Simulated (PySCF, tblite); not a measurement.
# H₂F₃−, an ion with solvent molecules as drawn: NMR shifts, interaction energy, infrared bands, spin-spin couplings and electronic excitations, part 2 of 3

tblite 0.8.0 and PySCF 2.14.0. Atoms count from 0, parts from 1. Earlier steps stand in the parts before.

## 5. Counterpoise and decomposition: wB97M-D3(BJ)/def2-TZVPD

What the job is given:

```
{"job": {"kind": "inter", "xc": "wB97M-D3(BJ)", "basis": "def2-TZVPD", "pairs": true}, "charge": -1, "multiplicity": 1, "parts": [{"atoms": "0-0", "charge": -1, "multiplicity": 1}, {"atoms": "1-2", "charge": 0, "multiplicity": 1}, {"atoms": "3-4", "charge": 0, "multiplicity": 1}]}
F     -0.418304     0.107900    -0.511414
F     -0.810513    -2.049637    -1.334911
H     -0.589132    -0.829683    -0.850243
F     -1.155518    -4.071614    -0.201058
H     -1.005183    -3.190315    -0.673925
```

With the program's defaults for keys left out, this is: wB97M-D3(BJ)/def2-TZVPD interaction energy, counterpoise and uncorrected, gas phase.

Standard output:

```text
part 1, own basis, geometry of the cluster
coarse grid: 5304 points
cycle   1  E = -99.7735595435  dE = -1.701e-01  |g| = 8.390e-01  |ddm| = 3.042e-01
cycle   2  E = -99.4217741307  dE =  3.518e-01  |g| = 1.736e+00  |ddm| = 1.187e+00
cycle   3  E = -99.9129072191  dE = -4.911e-01  |g| = 3.879e-02  |ddm| = 7.668e-01
cycle   4  E = -99.9130379075  dE = -1.307e-04  |g| = 2.144e-02  |ddm| = 3.124e-02
cycle   5  E = -99.9130976974  dE = -5.979e-05  |g| = 1.450e-03  |ddm| = 8.861e-03
cycle   6  E = -99.9130979605  dE = -2.631e-07  |g| = 2.299e-04  |ddm| = 4.862e-04
final grid: 11608 points
cycle   7  E = -99.9130859017  dE =  1.872e-09  |g| = 2.255e-04  |ddm| = 1.777e-04
cycle   8  E = -99.9130858948  dE =  6.925e-09  |g| = 3.200e-04  |ddm| = 1.966e-04
cycle   9  E = -99.9130859089  dE = -1.404e-08  |g| = 1.900e-06  |ddm| = 1.112e-04
cycle  10  E = -99.9130859089  dE = -1.279e-12  |g| = 7.399e-08  |ddm| = 3.603e-06
converged SCF energy = -99.9130859089

part 2, own basis, geometry of the cluster
coarse grid: 7776 points
cycle   1  E = -100.3480516530  dE = -2.283e-01  |g| = 5.854e-01  |ddm| = 5.528e-01
cycle   2  E = -100.2860202418  dE =  6.203e-02  |g| = 9.614e-01  |ddm| = 5.984e-01
cycle   3  E = -100.4257030686  dE = -1.397e-01  |g| = 4.980e-02  |ddm| = 3.112e-01
cycle   4  E = -100.4261225182  dE = -4.194e-04  |g| = 1.605e-02  |ddm| = 1.957e-02
cycle   5  E = -100.4261785669  dE = -5.605e-05  |g| = 1.977e-03  |ddm| = 9.251e-03
cycle   6  E = -100.4261810653  dE = -2.498e-06  |g| = 4.504e-04  |ddm| = 2.979e-03
final grid: 16976 points
cycle   7  E = -100.4261807479  dE = -9.966e-08  |g| = 5.407e-04  |ddm| = 6.321e-04
cycle   8  E = -100.4261807288  dE =  1.908e-08  |g| = 7.122e-04  |ddm| = 4.091e-04
cycle   9  E = -100.4261808017  dE = -7.289e-08  |g| = 3.729e-05  |ddm| = 2.428e-04
cycle  10  E = -100.4261808029  dE = -1.174e-09  |g| = 4.653e-06  |ddm| = 6.343e-05
cycle  11  E = -100.4261808029  dE = -5.045e-12  |g| = 2.641e-07  |ddm| = 3.398e-06
converged SCF energy = -100.4261808029

part 3, own basis, geometry of the cluster
coarse grid: 7776 points
cycle   1  E = -100.4566141030  dE = -1.551e-01  |g| = 4.800e-01  |ddm| = 5.959e-01
cycle   2  E = -100.4555738721  dE =  1.040e-03  |g| = 5.659e-01  |ddm| = 4.081e-01
cycle   3  E = -100.4984368184  dE = -4.286e-02  |g| = 2.684e-02  |ddm| = 1.868e-01
cycle   4  E = -100.4985232812  dE = -8.646e-05  |g| = 6.330e-03  |ddm| = 1.076e-02
cycle   5  E = -100.4985307391  dE = -7.458e-06  |g| = 6.132e-04  |ddm| = 4.313e-03
final grid: 16976 points
cycle   6  E = -100.4985198555  dE = -1.684e-07  |g| = 1.719e-04  |ddm| = 1.050e-03
cycle   7  E = -100.4985198698  dE = -1.435e-08  |g| = 1.076e-04  |ddm| = 2.993e-04
cycle   8  E = -100.4985198719  dE = -2.031e-09  |g| = 5.397e-05  |ddm| = 6.311e-05
cycle   9  E = -100.4985198726  dE = -7.347e-10  |g| = 4.517e-06  |ddm| = 5.878e-05
converged SCF energy = -100.4985198726

part 1, own basis, relaxed alone: E = -99.9130859089 (as before)

part 2, own basis, relaxed alone
coarse grid: 7776 points
cycle   1  E = -100.4688249129  dE = -9.408e-02  |g| = 4.644e-01  |ddm| = 6.197e-01
cycle   2  E = -100.4725059175  dE = -3.681e-03  |g| = 5.038e-01  |ddm| = 3.808e-01
cycle   3  E = -100.5053202960  dE = -3.281e-02  |g| = 2.574e-02  |ddm| = 1.678e-01
cycle   4  E = -100.5053962736  dE = -7.598e-05  |g| = 5.006e-03  |ddm| = 1.077e-02
cycle   5  E = -100.5054009146  dE = -4.641e-06  |g| = 4.334e-04  |ddm| = 3.766e-03
final grid: 16976 points
cycle   6  E = -100.5053933718  dE = -6.438e-08  |g| = 1.036e-04  |ddm| = 8.218e-04
cycle   7  E = -100.5053933752  dE = -3.463e-09  |g| = 7.651e-05  |ddm| = 2.165e-04
cycle   8  E = -100.5053933760  dE = -7.687e-10  |g| = 2.134e-05  |ddm| = 3.709e-05
converged SCF energy = -100.5053933760

part 3, own basis, relaxed alone: E = -100.5053933760 (as before)

cluster
final grid: 45560 points
cycle   1  E = -301.0227026883  dE = -2.238e-01  |g| = 1.782e-01  |ddm| = 7.435e-01
cycle   2  E = -301.0360239466  dE = -1.332e-02  |g| = 1.072e-01  |ddm| = 2.407e-01
cycle   3  E = -301.0378533687  dE = -1.829e-03  |g| = 4.937e-02  |ddm| = 8.280e-02
cycle   4  E = -301.0384614617  dE = -6.081e-04  |g| = 9.603e-03  |ddm| = 4.882e-02
cycle   5  E = -301.0384881446  dE = -2.668e-05  |g| = 3.339e-03  |ddm| = 1.534e-02
cycle   6  E = -301.0384900328  dE = -1.888e-06  |g| = 1.283e-03  |ddm| = 2.688e-03
cycle   7  E = -301.0384904393  dE = -4.065e-07  |g| = 2.325e-04  |ddm| = 2.124e-03
cycle   8  E = -301.0384904532  dE = -1.387e-08  |g| = 1.247e-04  |ddm| = 4.613e-04
cycle   9  E = -301.0384904565  dE = -3.360e-09  |g| = 1.420e-05  |ddm| = 2.912e-04
cycle  10  E = -301.0384904566  dE = -1.018e-10  |g| = 3.524e-06  |ddm| = 9.470e-05
converged SCF energy = -301.0384904566

part 1 in the basis of the cluster
final grid: 45560 points
cycle   1  E = -99.9131308282  dE = -4.362e-05  |g| = 1.173e-03  |ddm| = 1.528e-01
cycle   2  E = -99.9131326841  dE = -1.856e-06  |g| = 5.281e-04  |ddm| = 3.475e-02
cycle   3  E = -99.9131328881  dE = -2.040e-07  |g| = 5.525e-04  |ddm| = 9.214e-03
cycle   4  E = -99.9131329667  dE = -7.863e-08  |g| = 4.136e-05  |ddm| = 4.088e-03
cycle   5  E = -99.9131329701  dE = -3.412e-09  |g| = 8.081e-06  |ddm| = 9.298e-04
cycle   6  E = -99.9131329702  dE = -9.616e-11  |g| = 2.583e-06  |ddm| = 1.054e-04
converged SCF energy = -99.9131329702

part 2 in the basis of the cluster
final grid: 45560 points
cycle   1  E = -100.4264809027  dE = -3.039e-04  |g| = 3.479e-03  |ddm| = 1.981e-01
cycle   2  E = -100.4264844978  dE = -3.595e-06  |g| = 7.523e-04  |ddm| = 2.834e-02
cycle   3  E = -100.4264845476  dE = -4.984e-08  |g| = 8.860e-04  |ddm| = 4.968e-03
cycle   4  E = -100.4264846609  dE = -1.133e-07  |g| = 4.707e-05  |ddm| = 5.665e-04
cycle   5  E = -100.4264846618  dE = -8.840e-10  |g| = 1.024e-05  |ddm| = 2.740e-04
converged SCF energy = -100.4264846618

part 3 in the basis of the cluster
final grid: 45560 points
cycle   1  E = -100.4986196979  dE = -1.048e-04  |g| = 1.563e-03  |ddm| = 1.777e-01
cycle   2  E = -100.4986205834  dE = -8.856e-07  |g| = 2.150e-04  |ddm| = 2.498e-02
cycle   3  E = -100.4986206075  dE = -2.407e-08  |g| = 8.884e-05  |ddm| = 4.482e-03
cycle   4  E = -100.4986206085  dE = -1.027e-09  |g| = 3.802e-05  |ddm| = 2.542e-04
cycle   5  E = -100.4986206088  dE = -2.249e-10  |g| = 2.219e-06  |ddm| = 1.538e-04
converged SCF energy = -100.4986206088

parts 1 and 2 in the basis of the cluster
final grid: 45560 points
cycle   1  E = -200.4734640300  dE = -1.661e-01  |g| = 1.497e-01  |ddm| = 6.483e-01
cycle   2  E = -200.4833952844  dE = -9.931e-03  |g| = 8.713e-02  |ddm| = 2.112e-01
cycle   3  E = -200.4846918096  dE = -1.297e-03  |g| = 4.323e-02  |ddm| = 7.620e-02
cycle   4  E = -200.4851654692  dE = -4.737e-04  |g| = 1.117e-02  |ddm| = 4.499e-02
cycle   5  E = -200.4851971728  dE = -3.170e-05  |g| = 4.506e-03  |ddm| = 1.816e-02
cycle   6  E = -200.4852005416  dE = -3.369e-06  |g| = 1.226e-03  |ddm| = 3.730e-03
cycle   7  E = -200.4852010629  dE = -5.213e-07  |g| = 1.409e-04  |ddm| = 3.369e-03
cycle   8  E = -200.4852010789  dE = -1.598e-08  |g| = 2.916e-05  |ddm| = 8.423e-04
cycle   9  E = -200.4852010798  dE = -8.927e-10  |g| = 5.629e-06  |ddm| = 2.923e-04
converged SCF energy = -200.4852010798

parts 1 and 3 in the basis of the cluster
final grid: 45560 points
cycle   1  E = -200.4277187514  dE = -1.580e-03  |g| = 2.666e-02  |ddm| = 2.139e-01
cycle   2  E = -200.4278370297  dE = -1.183e-04  |g| = 2.586e-02  |ddm| = 4.892e-02
cycle   3  E = -200.4279335127  dE = -9.648e-05  |g| = 3.794e-03  |ddm| = 1.159e-02
cycle   4  E = -200.4279455825  dE = -1.207e-05  |g| = 1.461e-03  |ddm| = 1.002e-02
cycle   5  E = -200.4279477274  dE = -2.145e-06  |g| = 1.185e-03  |ddm| = 5.772e-03
cycle   6  E = -200.4279481278  dE = -4.004e-07  |g| = 2.180e-04  |ddm| = 1.820e-03
cycle   7  E = -200.4279481999  dE = -7.211e-08  |g| = 3.180e-05  |ddm| = 2.057e-03
cycle   8  E = -200.4279482014  dE = -1.561e-09  |g| = 6.743e-06  |ddm| = 4.441e-04
cycle   9  E = -200.4279482015  dE = -5.025e-11  |g| = 1.381e-06  |ddm| = 8.307e-05
converged SCF energy = -200.4279482015

parts 2 and 3 in the basis of the cluster
final grid: 45560 points
cycle   1  E = -200.9267915306  dE = -2.866e-02  |g| = 6.939e-02  |ddm| = 3.214e-01
cycle   2  E = -200.9281735076  dE = -1.382e-03  |g| = 4.652e-02  |ddm| = 8.755e-02
cycle   3  E = -200.9284811734  dE = -3.077e-04  |g| = 2.365e-02  |ddm| = 2.595e-02
cycle   4  E = -200.9285783288  dE = -9.716e-05  |g| = 3.368e-03  |ddm| = 1.460e-02
cycle   5  E = -200.9285828223  dE = -4.494e-06  |g| = 1.075e-03  |ddm| = 4.810e-03
cycle   6  E = -200.9285830577  dE = -2.354e-07  |g| = 5.113e-04  |ddm| = 7.802e-04
cycle   7  E = -200.9285831289  dE = -7.127e-08  |g| = 8.527e-05  |ddm| = 5.479e-04
cycle   8  E = -200.9285831364  dE = -7.493e-09  |g| = 2.777e-05  |ddm| = 1.737e-04
cycle   9  E = -200.9285831377  dE = -1.233e-09  |g| = 6.407e-06  |ddm| = 8.331e-05
cycle  10  E = -200.9285831377  dE = -4.789e-11  |g| = 1.100e-06  |ddm| = 1.859e-05
converged SCF energy = -200.9285831377

Interaction energy (kcal/mol)
  counterpoise     -126.391
  uncorrected      -126.680
  dispersion part    -0.731
  deformation        53.941
  binding           -72.450

Decomposition of the uncorrected value (kcal/mol)
  electrostatic    -110.362
  Pauli             134.784
  orbital          -150.370
  dispersion         -0.731

Charge of each part in the cluster: -0.724 -0.129 -0.147

Pairs (kcal/mol): 1-2 -91.628, 1-3 -10.225, 2-3 -2.641
  two-body sum -104.495, many-body rest -21.897
```

Wall time 16 s (1 thread of Intel Xeon 6975P-C, shared host); peak memory 0.47 GiB.

Contacts at this geometry (a selection, picked against the atoms' radii; other short pairs can be missing):

```tsv
atoms	distance (Å)	kind (by distance and angle)	angle (°)
H4···F1	1.33	hydrogen bond	178
```

The decomposition goes in steps from the parts' own densities: electrostatics between them unchanged, then the rise on making their orbitals orthogonal (called Pauli here; it holds the exchange-correlation between the parts too, so it can be small or negative at long range), then orbital relaxation, then the dispersion term. Charges of the parts share the cluster's density out in proportion to the parts' own densities.

The SCF energies in the log hold no dispersion term; the tabulated energies do.

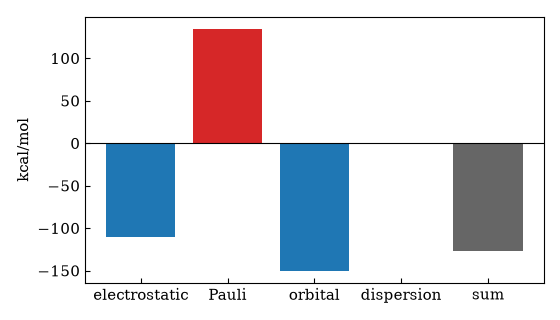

The terms of the uncorrected interaction energy.

The parts:

```tsv
part	SMILES	deformation (kcal/mol)	HOMO alone (eV)	charge in the cluster (e)
1	[F-]	0.00	-2.89	-0.724
2	F	49.63	-14.54	-0.129
3	F	4.31	-14.54	-0.147
```

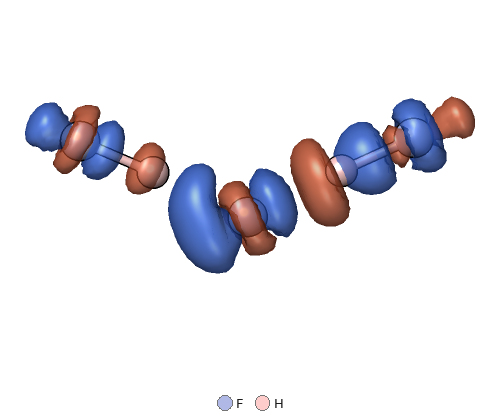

Density of the cluster less that of its parts, at ±0.08 e/Å³ (gain blue, loss red).

At this geometry H2 has moved to F0 of another part (1.01 Å), so this energy is mostly that of cutting a chemical bond between strained fragments, not an intermolecular interaction.

## 6. Counterpoise and decomposition: PBE0-D3(BJ)/def2-TZVPD

What the job is given:

```
{"job": {"kind": "inter", "xc": "PBE0", "basis": "def2-TZVPD", "disp": "d3bj"}, "charge": -1, "multiplicity": 1, "parts": [{"atoms": "0-0", "charge": -1, "multiplicity": 1}, {"atoms": "1-2", "charge": 0, "multiplicity": 1}, {"atoms": "3-4", "charge": 0, "multiplicity": 1}]}
F     -0.418304     0.107900    -0.511414
F     -0.810513    -2.049637    -1.334911
H     -0.589132    -0.829683    -0.850243
F     -1.155518    -4.071614    -0.201058
H     -1.005183    -3.190315    -0.673925
```

Level: PBE0-D3(BJ)/def2-TZVPD interaction energy, counterpoise and uncorrected, gas phase.

Standard output:

```text
part 1, own basis, geometry of the cluster
coarse grid: 1088 points
cycle   1  E = -99.6480299908  dE = -8.108e-02  |g| = 8.599e-01  |ddm| = 3.156e-01
cycle   2  E = -97.8823061729  dE =  1.766e+00  |g| = 3.110e+00  |ddm| = 2.037e+00
cycle   3  E = -99.7922027745  dE = -1.910e+00  |g| = 7.027e-02  |ddm| = 1.718e+00
cycle   4  E = -99.7924511220  dE = -2.483e-04  |g| = 5.277e-02  |ddm| = 6.585e-02
cycle   5  E = -99.7928802840  dE = -4.292e-04  |g| = 8.706e-03  |ddm| = 1.832e-02
cycle   6  E = -99.7928921043  dE = -1.182e-05  |g| = 1.037e-03  |ddm| = 3.146e-03
cycle   7  E = -99.7928922756  dE = -1.713e-07  |g| = 4.564e-06  |ddm| = 4.256e-04
final grid: 11608 points
cycle   8  E = -99.7963210859  dE = -3.387e-06  |g| = 9.094e-04  |ddm| = 3.670e-03
cycle   9  E = -99.7963207951  dE =  2.908e-07  |g| = 1.611e-03  |ddm| = 9.527e-04
cycle  10  E = -99.7963211908  dE = -3.957e-07  |g| = 1.338e-04  |ddm| = 7.234e-04
cycle  11  E = -99.7963211937  dE = -2.821e-09  |g| = 9.473e-06  |ddm| = 6.123e-05
cycle  12  E = -99.7963211937  dE = -1.556e-11  |g| = 5.050e-07  |ddm| = 4.784e-06
converged SCF energy = -99.7963211937

part 2, own basis, geometry of the cluster
coarse grid: 1712 points
cycle   1  E = -100.2239905032  dE = -1.232e-01  |g| = 6.226e-01  |ddm| = 5.576e-01
cycle   2  E = -99.8913998414  dE =  3.326e-01  |g| = 1.530e+00  |ddm| = 8.953e-01
cycle   3  E = -100.3111244768  dE = -4.197e-01  |g| = 4.676e-02  |ddm| = 5.947e-01
cycle   4  E = -100.3114043892  dE = -2.799e-04  |g| = 2.041e-02  |ddm| = 1.539e-02
cycle   5  E = -100.3114725154  dE = -6.813e-05  |g| = 4.259e-03  |ddm| = 6.441e-03
cycle   6  E = -100.3114763220  dE = -3.807e-06  |g| = 1.321e-04  |ddm| = 2.022e-03
final grid: 16976 points
cycle   7  E = -100.3139455226  dE = -1.164e-05  |g| = 2.441e-03  |ddm| = 4.687e-03
cycle   8  E = -100.3139431643  dE =  2.358e-06  |g| = 4.490e-03  |ddm| = 2.450e-03
cycle   9  E = -100.3139463454  dE = -3.181e-06  |g| = 2.317e-04  |ddm| = 1.750e-03
cycle  10  E = -100.3139463546  dE = -9.275e-09  |g| = 2.333e-05  |ddm| = 9.856e-05
cycle  11  E = -100.3139463547  dE = -8.558e-11  |g| = 1.745e-06  |ddm| = 8.834e-06
converged SCF energy = -100.3139463547

part 3, own basis, geometry of the cluster
coarse grid: 1712 points
cycle   1  E = -100.3398158457  dE = -8.637e-02  |g| = 5.077e-01  |ddm| = 6.026e-01
cycle   2  E = -100.2806160174  dE =  5.920e-02  |g| = 8.344e-01  |ddm| = 5.556e-01
cycle   3  E = -100.3848433970  dE = -1.042e-01  |g| = 2.465e-02  |ddm| = 3.228e-01
cycle   4  E = -100.3849358700  dE = -9.247e-05  |g| = 5.777e-03  |ddm| = 1.089e-02
cycle   5  E = -100.3849398170  dE = -3.947e-06  |g| = 4.723e-04  |ddm| = 1.763e-03
final grid: 16976 points
cycle   6  E = -100.3874749523  dE = -2.572e-05  |g| = 7.549e-04  |ddm| = 8.583e-03
cycle   7  E = -100.3874750035  dE = -5.118e-08  |g| = 2.808e-04  |ddm| = 4.067e-04
cycle   8  E = -100.3874750008  dE =  2.700e-09  |g| = 3.191e-04  |ddm| = 2.200e-04
cycle   9  E = -100.3874750149  dE = -1.412e-08  |g| = 7.946e-06  |ddm| = 1.138e-04
cycle  10  E = -100.3874750149  dE = -9.678e-12  |g| = 1.890e-06  |ddm| = 3.717e-06
converged SCF energy = -100.3874750149

part 1, own basis, relaxed alone: E = -99.7963211937 (as before)

part 2, own basis, relaxed alone
coarse grid: 1712 points
cycle   1  E = -100.3539772019  dE = -3.606e-02  |g| = 4.957e-01  |ddm| = 6.253e-01
cycle   2  E = -100.3144642091  dE =  3.951e-02  |g| = 7.429e-01  |ddm| = 5.125e-01
cycle   3  E = -100.3936938476  dE = -7.923e-02  |g| = 2.284e-02  |ddm| = 2.892e-01
cycle   4  E = -100.3937694261  dE = -7.558e-05  |g| = 4.204e-03  |ddm| = 9.787e-03
cycle   5  E = -100.3937714092  dE = -1.983e-06  |g| = 3.551e-04  |ddm| = 1.247e-03
final grid: 16976 points
cycle   6  E = -100.3948394847  dE = -1.846e-05  |g| = 3.933e-03  |ddm| = 7.364e-03
cycle   7  E = -100.3948376289  dE =  1.856e-06  |g| = 5.402e-03  |ddm| = 3.300e-03
cycle   8  E = -100.3948415759  dE = -3.947e-06  |g| = 1.010e-04  |ddm| = 1.979e-03
cycle   9  E = -100.3948415772  dE = -1.324e-09  |g| = 1.794e-05  |ddm| = 3.983e-05
cycle  10  E = -100.3948415772  dE = -4.854e-11  |g| = 3.031e-06  |ddm| = 1.030e-05
converged SCF energy = -100.3948415772

part 3, own basis, relaxed alone: E = -100.3948415772 (as before)

cluster
final grid: 45560 points
cycle   1  E = -300.6996131933  dE = -2.333e-01  |g| = 1.752e-01  |ddm| = 9.355e-01
cycle   2  E = -300.7020915190  dE = -2.478e-03  |g| = 1.870e-01  |ddm| = 1.977e-01
cycle   3  E = -300.7066831562  dE = -4.592e-03  |g| = 3.845e-02  |ddm| = 8.807e-02
cycle   4  E = -300.7068860237  dE = -2.029e-04  |g| = 8.289e-03  |ddm| = 1.810e-02
cycle   5  E = -300.7068934077  dE = -7.384e-06  |g| = 5.327e-03  |ddm| = 6.903e-03
cycle   6  E = -300.7068974131  dE = -4.005e-06  |g| = 5.374e-04  |ddm| = 2.394e-03
cycle   7  E = -300.7068974390  dE = -2.598e-08  |g| = 3.499e-04  |ddm| = 3.704e-04
cycle   8  E = -300.7068974561  dE = -1.704e-08  |g| = 5.220e-05  |ddm| = 1.613e-04
cycle   9  E = -300.7068974565  dE = -3.911e-10  |g| = 6.622e-06  |ddm| = 2.481e-05
converged SCF energy = -300.7068974565

part 1 in the basis of the cluster
final grid: 45560 points
cycle   1  E = -99.7963872895  dE = -6.371e-05  |g| = 9.524e-04  |ddm| = 2.083e-01
cycle   2  E = -99.7963875107  dE = -2.211e-07  |g| = 1.543e-03  |ddm| = 2.032e-02
cycle   3  E = -99.7963878800  dE = -3.693e-07  |g| = 1.866e-04  |ddm| = 1.965e-03
cycle   4  E = -99.7963878915  dE = -1.158e-08  |g| = 1.439e-05  |ddm| = 2.014e-03
cycle   5  E = -99.7963878916  dE = -8.868e-11  |g| = 2.116e-06  |ddm| = 1.393e-04
converged SCF energy = -99.7963878916

part 2 in the basis of the cluster
final grid: 45560 points
cycle   1  E = -100.3142766020  dE = -3.349e-04  |g| = 1.981e-03  |ddm| = 2.185e-01
cycle   2  E = -100.3142772210  dE = -6.190e-07  |g| = 1.004e-03  |ddm| = 1.114e-02
cycle   3  E = -100.3142771119  dE =  1.091e-07  |g| = 1.341e-03  |ddm| = 1.110e-03
cycle   4  E = -100.3142773998  dE = -2.879e-07  |g| = 6.365e-05  |ddm| = 5.982e-04
cycle   5  E = -100.3142774006  dE = -7.581e-10  |g| = 4.029e-06  |ddm| = 3.367e-05
converged SCF energy = -100.3142774006

part 3 in the basis of the cluster
final grid: 45560 points
cycle   1  E = -100.3875809298  dE = -1.103e-04  |g| = 6.635e-04  |ddm| = 1.899e-01
cycle   2  E = -100.3875810669  dE = -1.371e-07  |g| = 1.136e-04  |ddm| = 1.007e-02
cycle   3  E = -100.3875810663  dE =  5.532e-10  |g| = 1.433e-04  |ddm| = 6.492e-04
cycle   4  E = -100.3875810692  dE = -2.914e-09  |g| = 1.680e-05  |ddm| = 6.557e-05
cycle   5  E = -100.3875810693  dE = -3.702e-11  |g| = 6.582e-07  |ddm| = 1.211e-05
converged SCF energy = -100.3875810693

Interaction energy (kcal/mol)
  counterpoise     -131.279
  uncorrected      -131.600
  dispersion part    -0.349
  deformation        55.356
  binding           -75.923

Decomposition of the uncorrected value (kcal/mol)
  electrostatic    -110.980
  Pauli             130.702
  orbital          -150.973
  dispersion         -0.349

Charge of each part in the cluster: -0.721 -0.131 -0.148
```

Wall time 4.1 s (1 thread of Intel Xeon 6975P-C, shared host); peak memory 0.46 GiB.

Counterpoise interaction energy: -131.3 kcal/mol.

At this geometry H2 has moved to F0 of another part (1.01 Å), so this energy is mostly that of cutting a chemical bond between strained fragments, not an intermolecular interaction.

(Part 2 of 3 ends here.)
